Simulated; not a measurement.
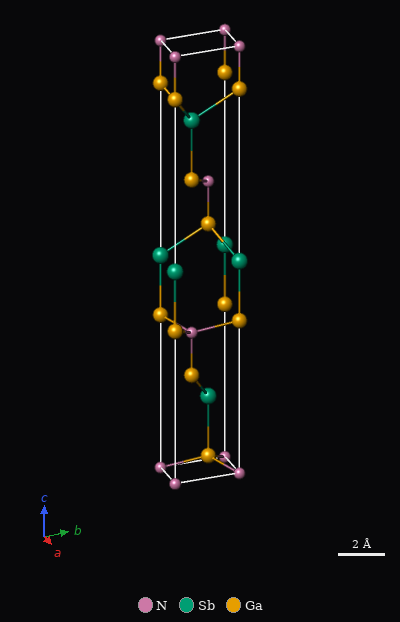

Figure 1. The input geometry (ball-and-stick view of the cell 3 times as large as that of the calculation, set on its symmetry axes, seen slightly off an axis). Near neighbours in the crystal (not all of them lie inside the picture): N has 4 Ga at 1.93 to 2.20 Å; Sb has 4 Ga at 2.54 to 2.70 Å; Ga has 3 N at 2.20 Å and 1 Sb at 2.70 Å; Ga has 1 N at 1.93 Å and 3 Sb at 2.54 Å.

**Wannier-function calculation, with input and output: Ga2SbN**

- system: Ga2SbN (R3m, 4 atoms in the cell)
- method: DFT, PBE, plane waves, PAW, no spin polarisation

The structure was built on a prototype by a generator; it need not be a known phase. The geometry comes from this level: r2SCAN. It belongs to a series of runs on one base structure; here: plain search.

**Input file**
```yaml
crystal:
  lattice:
    - [1.8618282558, 1.0749270447, 6.4465825626]
    - [-1.8618282558, 1.0749270447, 6.4465825626]
    - [0.0, -2.1498540894, 6.4465825625]
  atoms:
    - { symbol: "N", position: [0.0012379443, 0.0012379443, 0.0012379443] }
    - { symbol: Sb, position: [0.5041039006, 0.5041039006, 0.5041039006] }
    - { symbol: Ga, position: [0.6436571886, 0.6436571886, 0.6436571886] }
    - { symbol: Ga, position: [0.1010009665, 0.1010009665, 0.1010009665] }
kpoints:
  mp_grid: { grid: [6, 6, 6] }
  band_path:
    path:
      - [[0.0, 0.0, 0.0], [-0.5, -0.5, -0.5], [-0.5, -0.1852023082064, -0.8147976917936]]
      - [[-0.1852023082064, 0.1852023082064, -0.5], [-1.190006106306e-16, -1.543401070913e-16, -0.5], [0.0, 0.0, 0.0], [-2.000601033062e-16, 0.3426011541032, -0.3426011541032]]
      - [[-0.3426011541032, -1.397006240243e-16, -0.6573988458968], [-0.5, -5.792603278781e-17, -0.5], [0.0, 0.0, 0.0]]
    npoints: 10
hamiltonian:
  xc: pbe
scf:
  occupations: { method: fermi_dirac, width: 0.02 }
  n_extra_bands: 6
output:
  forces: false
  stress: false
  eigenvalues: true
  wannier:
    kmesh: [6, 6, 6]
    projections: [{ species: "N", l: p, shell: 2 }]
    minimise: true
    write_hr: true
    conv_tol: 1.0e-08
    max_iter: 1000
    stability_check: false
  write_density: true
  write_potential: true
  elf: true
  volumetric_format: npy
```

**File wannier.win**
```
! dft wannier90 interface
! projections by site (counted from 0) and shell: 0 2P
! states of the run's bands (counted from 1): combinations of 18-22
! their least projectability: 0.5548
num_bands = 3
num_wann  = 3
num_iter  = 2000
conv_tol = 1e-8
conv_window = 5
guiding_centres = true
write_hr = true

begin unit_cell_cart
Ang
       1.8618282558251307       1.0749270445855372        6.446582562583333
      -1.8618282558251307       1.0749270445855372        6.446582562583333
                      0.0       -2.149854089470935        6.446582562533333
end unit_cell_cart

begin atoms_frac
N               0.0012379443             0.0012379443             0.0012379443
Sb              0.5041039006             0.5041039006             0.5041039006
Ga              0.6436571886             0.6436571886             0.6436571886
Ga              0.1010009665             0.1010009665             0.1010009665
end atoms_frac

mp_grid = 6 6 6
```

Hardware: 4 threads of Arm Neoverse V1, 24 GiB of memory available, shared host.

Run as:
```bash
dft run input.yaml --threads 4 --pin off --max-ram 3686MiB --backend cpu --events-out ev --progress --plain --runs-dir out
```

**The program's output**
```
basis.fft_grid_basis auto: the FFT boxes are laid along the combinations [[1, -1, 0], [0, 1, 0], [0, -1, 1]] of the cell's own vectors, 3.724, 6.796 and 3.724 Å long. The dense box has 25×48×25 points. Along the cell's own vectors, as sized, it would have 48×48×48, 3.69 times as many. Of the 6 symmetry operations that the crystal satisfies within crystal.symmetry.tolerance (time reversal apart; of a slab, those that keep its plane) the dense box along the cell's own vectors carries 6, and the one as laid loses 4 of those. basis.fft_grid_basis: typed keeps the cell's own vectors: state it where this run's energies or levels are differenced outside the engine with another run's, or held beside a run that keeps those vectors. Those combinations have planes normal to reciprocal vector 3, as the cell's own vectors have. Each planar average written beside output.write_density, output.write_potential has a row for each plane of the box: 25. The volumetric files lie along those combinations, not along the cell's own vectors: a cube or XSF file states them, and fields.json those of NumPy files.
scf.n_extra_bands = 6 over 23 filled bands (N_el = 46.0): the run solves 29 bands
Engine: dft, aarch64-unknown-linux-gnu
Pseudopotentials: kind: paw
Pseudopotential: N, paw, valence charge 5, recommended cutoff 420 eV (normal), N.paw
Pseudopotential: Sb, paw, valence charge 15, recommended cutoff 420 eV (normal), Sb.paw
Pseudopotential: Ga, paw, valence charge 13, recommended cutoff 420 eV (normal), Ga.paw
Functional definition: PBE
  parameter kappa = 0.804
  parameter beta = 0.06672455060314922
  exchange = pbe_x(kappa = kappa, mu = beta*pi^2/3)
  correlation = pbe_c(beta = beta)
Crystal: 4 atoms, lattice volume = 77.410 Å³
Basis set: ecut = 420 eV, 1515 PW (Γ), FFT grids on a1−a2, a2, −a2+a3
Bands: 29, of which v1, the nominal top of the filled ones, is band 23 counted from 1 (22 counted from 0)
Symmetry: 6 space group operations
Space group: R3m (ITA 160), of the structure as read, at distance tolerance 4.3e-5 Å
k-points: 32 of 216 (time reversal used)
Non-local potential: N, projectors of the file, l = 0: 2, l = 1: 2, l = 2: 1
Non-local potential: Sb, projectors of the file, l = 0: 2, l = 1: 2, l = 2: 2, l = 3: 2
Non-local potential: Ga, projectors of the file, l = 0: 2, l = 1: 2, l = 2: 3, l = 3: 1
PAW form: soft (Blöchl's): semilocal exchange-correlation on the pseudo side does not see the compensation charge
PAW one-centre angular grid: N, 110 points (default); XC on 64 Gauss nodes
PAW one-centre angular grid: Sb, 590 points (default); XC on 64 Gauss nodes
PAW one-centre angular grid: Ga, 590 points (default); XC on 64 Gauss nodes
Initial density: superposition of atomic densities (neutral atoms: chi_scale 0, normalization atom), corrected by the library's trained network
Initial wavefunctions: pseudopotential atomic-orbital guess
Functional: x = pbe(κ = 0.804, μ = 0.2195149727645171), c = pbe(β = 0.06672455060314922)
SCF iter   1: F=—  HF=-14433.677764 eV  |F-HF|=—  |Δ(HF+E_count)|=         —  Δρ=4.05e-3  dr2=3.46e-2  ethr=1.77e-3  ⟨swp⟩=6.3  Hψ=4456  notcnv=0
preconditioner: auto → LDOS  [metal: Δε(μ)=0.074 eV  Ē_g=14.930 eV  σ=0.020 eV  W_gap=0.48  n_scr=22 (ndim 8)  ℏωp=25.3 eV  f_vac=0.024  D(μ)=0.86/eV (n_scr^D=2)  β→1.0]
SCF iter   2: F=—  HF=-14433.672885 eV  |F-HF|=—  |Δ(HF+E_count)|=   4.88e-3  Δρ=2.76e-3  dr2=2.37e-2  ethr=7.53e-5  ⟨swp⟩=4.0  Hψ=2215  notcnv=0  defer=38
SCF iter   3: F=—  HF=-14433.668399 eV  |F-HF|=—  |Δ(HF+E_count)|=   4.49e-3  Δρ=7.69e-4  dr2=1.20e-3  ethr=5.15e-5  ⟨swp⟩=3.2  Hψ=1626  notcnv=0  defer=38
SCF iter   4: F=—  HF=-14433.668260 eV  |F-HF|=—  |Δ(HF+E_count)|=   1.39e-4  Δρ=2.37e-4  dr2=4.50e-5  ethr=2.60e-6  ⟨swp⟩=2.0  Hψ=1636  notcnv=0  defer=38
SCF iter   5: F=—  HF=-14433.668257 eV  |F-HF|=—  |Δ(HF+E_count)|=   3.24e-6  Δρ=8.18e-5  dr2=8.37e-6  ethr=9.78e-8  ⟨swp⟩=2.0  Hψ=1650  notcnv=0  defer=38
SCF iter   6: F=—  HF=-14433.668257 eV  |F-HF|=—  |Δ(HF+E_count)|=   5.17e-7  Δρ=3.99e-5  dr2=1.24e-6  ethr=1.82e-8  ⟨swp⟩=2.0  Hψ=1463  notcnv=0  defer=38
SCF iter   7: F=-14433.668257 eV  HF=-14433.668257 eV  |F-HF|=1.74e-8  |Δ(HF+E_count)|=   3.93e-7  Δρ=8.89e-6  dr2=5.31e-8  ethr=2.17e-10  ⟨swp⟩=5.9  Hψ=3261  notcnv=0
SCF 1 converged in 7 iterations: F = -14433.668257 eV  dr2 = 5.31e-8
  greatest PAW one-centre occupation: 0.996 electrons in one spin orbital (limit 2), on the Sb atom at site 1 (counted from 0), in its partial waves of l = 2
```

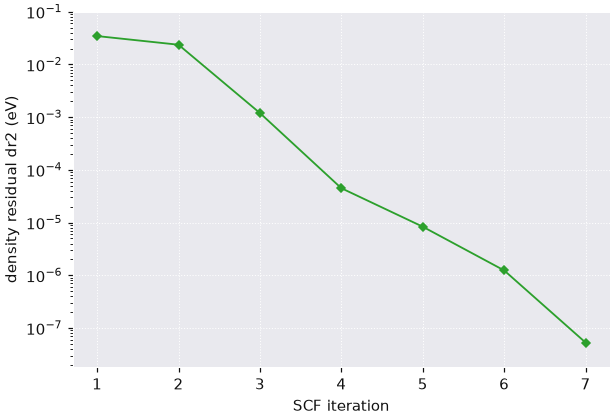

Figure 2. Convergence of the self-consistent field: density residual dr2 against the SCF iteration. The residual falls at every step.

```
NSCF: frozen V_eff on 73 k-points
NSCF: frozen V_eff on 34 k-points
the Wannier pass solved 34 of the 216 points of its mesh, and has the states at the others by symmetry: states obtained by the crystal's operations at points that were solved too leave a residual of 1.62e-13 eV (read by the count's bands and the next), within 5.56e-6 eV
SCF converged after 7 iterations
Free energy (F): -14433.668257 eV
Harris-Foulkes:  -14433.668257 eV  (|F-HF|=1.74e-8)
Internal energy: -14433.666299 eV  (E = F + TS)
E sigma→0 (E₀):  -14433.667278 eV
Entropy (-TS):   -0.001958 eV (-0.490 meV/atom)
Fermi energy:    9.673038 eV
--- Per-component energies (eV) ---
  E_band       = -261.538303
  E_kinetic    = 565.520260
  E_local      = -5803.495121  (includes V_loc(G=0)·N_el)
  E_nonlocal   = 1260.226258
  E_hartree    = 2671.584229
  E_xc         = -335.664524
  E_vxc        = -287.292431  (∫ρ·V_xc dr)
  E_paw        = -8682.086347  (= ΣΔE_a)
  E_vpaw       = -1339.657445  (= ΣTr[D̂ρ^β])
  E_aug_tail   = -0.000152  (compensation charges beyond the density's cutoff)
  E_ewald      = -4109.750901
  E_smearing   = -0.001958  (= −TS)
  E_closure    = -0.000000  (closes the sum)
  Σ components = -14433.668257   (vs F -14433.668257, Δ=0.00e0)
--- Band table (eV; the first three rows and the last of 32) ---
  k-point 0: bands = ["-19.6210", "-19.6210", "-19.5930", "-19.5810", "-19.5810", "-6.7491", "-5.9989", "-5.9918", "-5.9918", "-5.9366", "-5.9366", "-5.8516", "-5.8516", "-5.7457", "-5.7457", "-5.1114", "-2.3923", "1.9085", "6.6201", "6.6201", "7.0467", "7.6339", "10.6207", "10.6207", "13.0290", "14.0792", "14.0792", "14.1475", "14.8971"]
  k-point 1: bands = ["-19.6222", "-19.6162", "-19.5895", "-19.5826", "-19.5795", "-6.7300", "-6.0261", "-5.9868", "-5.9573", "-5.9280", "-5.9258", "-5.8651", "-5.8427", "-5.7609", "-5.7486", "-4.9453", "-2.0636", "2.1869", "4.9810", "6.3756", "7.3554", "7.8602", "8.9803", "9.7673", "12.5367", "13.4750", "14.0563", "14.7450", "15.8034"]
  k-point 2: bands = ["-19.6253", "-19.6086", "-19.5895", "-19.5780", "-19.5745", "-6.7074", "-6.0268", "-5.9814", "-5.9590", "-5.9186", "-5.8998", "-5.8688", "-5.8238", "-5.7852", "-5.7545", "-4.5430", "-1.1674", "2.5074", "3.9147", "5.0596", "5.9459", "6.6026", "8.7037", "10.1656", "11.5989", "12.7034", "13.5128", "15.1832", "15.8687"]
  k-point 31: bands = ["-19.6210", "-19.6210", "-19.5930", "-19.5810", "-19.5810", "-6.7417", "-5.9884", "-5.9884", "-5.9811", "-5.9351", "-5.9351", "-5.8558", "-5.8558", "-5.7467", "-5.7467", "-5.0408", "-2.7897", "3.7751", "4.3099", "6.6416", "6.6416", "8.8392", "10.4460", "10.4460", "12.1199", "13.8132", "14.2743", "14.2743", "15.4471"]
Wannier search: line search 1 of at most 1000: gauge-dependent spread (as the search counts it) 0.5490783 Å², largest recent change 8.6e-2 Å² against conv_tol 1.0e-8 Å², 0 stops escaped
Wannier search: line search 100 of at most 1000: gauge-dependent spread (as the search counts it) 0.5079016 Å², largest recent change 2.5e-5 Å² against conv_tol 1.0e-8 Å², 0 stops escaped
Wannier search: line search 200 of at most 1000: gauge-dependent spread (as the search counts it) 0.5071771 Å², largest recent change 3.2e-6 Å² against conv_tol 1.0e-8 Å², 0 stops escaped
Wannier search: line search 300 of at most 1000: gauge-dependent spread (as the search counts it) 0.5070903 Å², largest recent change 4.1e-7 Å² against conv_tol 1.0e-8 Å², 0 stops escaped
Wannier search: line search 400 of at most 1000: gauge-dependent spread (as the search counts it) 0.5070792 Å², largest recent change 4.5e-8 Å² against conv_tol 1.0e-8 Å², 0 stops escaped
```

**File rho_z.tsv**
```
# z_ang	rho[e/angstrom^3]
# format = dft-planar-average/11
# lattice	1.861828256	1.074927045	6.446582563
# lattice	-1.861828256	1.074927045	6.446582563
# lattice	0.000000000	-2.149854089	6.446582563
# sites	4
# site	7	0.000000000	-0.000000000	0.023941530
# site	51	0.000000000	-0.000000000	9.749242246
# site	31	0.000000000	-0.000000000	12.448167625
# site	31	0.000000000	-0.000000000	1.953333208
0.000000	5.614511e-1
0.271824	7.568321e-1
0.543649	9.134938e-1
0.815473	8.918993e-1
1.087297	6.955300e-1
1.359122	4.731788e-1
1.630946	3.347110e-1
1.902770	2.854801e-1
2.174595	2.992918e-1
2.446419	3.655547e-1
2.718244	4.801327e-1
2.990068	6.203532e-1
3.261892	7.479755e-1
3.533717	8.463227e-1
3.805541	9.394141e-1
4.077365	1.028650e0
4.349190	1.026642e0
4.621014	8.616347e-1
4.892838	6.113231e-1
5.164663	4.131681e-1
5.436487	3.163423e-1
5.708311	2.938579e-1
5.980136	3.117420e-1
6.251960	3.536036e-1
6.523784	4.272980e-1
```

**File v_z.tsv**
```
# z_ang	v_es[eV]	v_tot[eV]
# format = dft-planar-average/11
# xc	pbe
# density_cutoff_ev	1680
# datasets	N=:simpson_from_first_knot:soft	Sb=:simpson_from_first_knot:soft	Ga=:simpson_from_first_knot:soft
# lattice	1.861828256	1.074927045	6.446582563
# lattice	-1.861828256	1.074927045	6.446582563
# lattice	0.000000000	-2.149854089	6.446582563
# sites	4
# site	7	0.000000000	-0.000000000	0.023941530
# site	51	0.000000000	-0.000000000	9.749242246
# site	31	0.000000000	-0.000000000	12.448167625
# site	31	0.000000000	-0.000000000	1.953333208
0.000000	5.161367e0	-4.650753e0
0.271824	5.256791e0	-4.555612e0
0.543649	5.602758e0	-4.162830e0
0.815473	6.091572e0	-3.584766e0
1.087297	6.526683e0	-3.031151e0
1.359122	6.710169e0	-2.719125e0
1.630946	6.560588e0	-2.760181e0
1.902770	6.213585e0	-3.060032e0
2.174595	5.868405e0	-3.454281e0
2.446419	5.500807e0	-3.960263e0
2.718244	5.027673e0	-4.627191e0
2.990068	4.497777e0	-5.388507e0
3.261892	4.052265e0	-6.071631e0
3.533717	3.773068e0	-6.533119e0
3.805541	3.676376e0	-6.719604e0
4.077365	3.771138e0	-6.620906e0
4.349190	4.054822e0	-6.252066e0
4.621014	4.515890e0	-5.648851e0
4.892838	5.120213e0	-4.880593e0
5.164663	5.784040e0	-4.070285e0
5.436487	6.247112e0	-3.500962e0
5.708311	6.302733e0	-3.385675e0
5.980136	6.037348e0	-3.645338e0
6.251960	5.660445e0	-4.061662e0
6.523784	5.328645e0	-4.446504e0
```

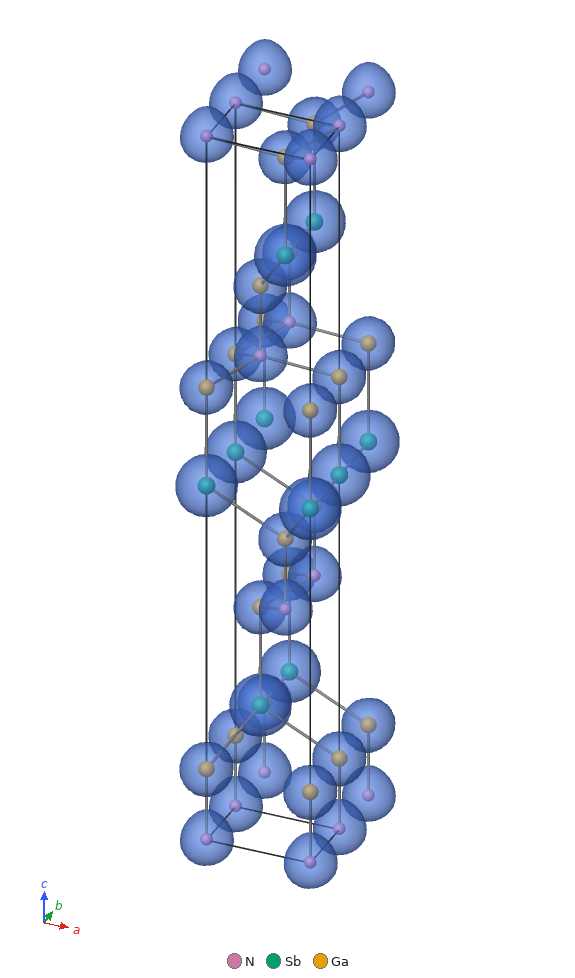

Figure 3. Isosurface of the valence pseudo-density at 1 e/Å³ (blue), seen slightly off an axis. Sticks mark near contacts. The outline is the cell set on symmetry axes. At this value the density breaks into separate islands; it holds about 65 % of the electrons treated as valence (semicore included). It is pinched off along the Ga–N (1.93 Å), Ga–Sb (2.54 Å), Ga–N (2.20 Å) and Ga–Sb (2.70 Å) contacts. On the grid the lowest density along these lines, outside the cores, is 0.76 e/Å³ (Ga–N, 1.93 Å), 0.46 e/Å³ (Ga–Sb, 2.54 Å), 0.45 e/Å³ (Ga–N, 2.20 Å) and 0.36 e/Å³ (Ga–Sb, 2.70 Å). Core electrons are frozen (PAW), so the fields are smoothed inside the atomic spheres.

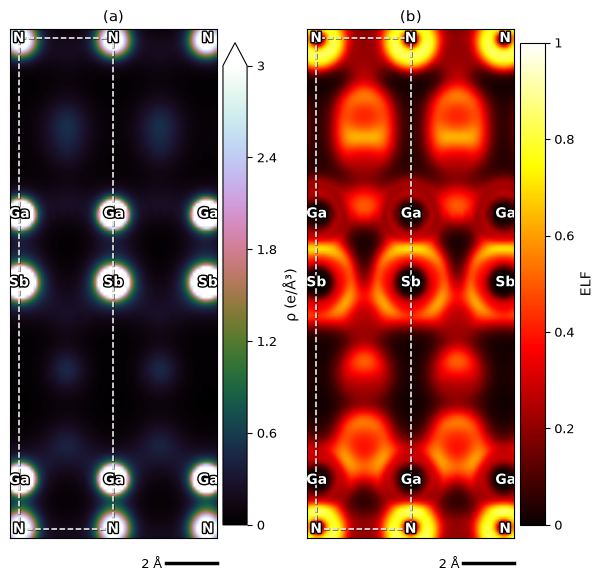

Figure 4. (a) valence charge density (pseudo); (b) electron localisation function on the (010) plane of the conventional cell. Atoms in the plane: N, Sb and Ga. Ga–N (1.93 Å): the density is about 0.79 e/Å³ at the midpoint; the ELF is about 0.50 at the midpoint. Ga–Sb (2.70 Å): ρ is about 0.38 e/Å³ halfway; the ELF peaks at about 0.70 between the atoms. Away from the nuclei the density in this plane falls to 0.02 e/Å³ at its lowest.

**Results in brief**

```tsv
quantity	value
outcome	converged
space group (tolerance 0.01 Å)	R3m (160)
electrons treated	46
free energy	−14433.6683 eV
total spread of the Wannier functions	14.862 Å²
Fermi energy	9.673 eV
band gap	none (metallic)
wall time	6.4 s (CPU time 24 s)
peak memory	0.47 GiB
```

**Notes**

Settings chosen away from the usual ones: plain search.
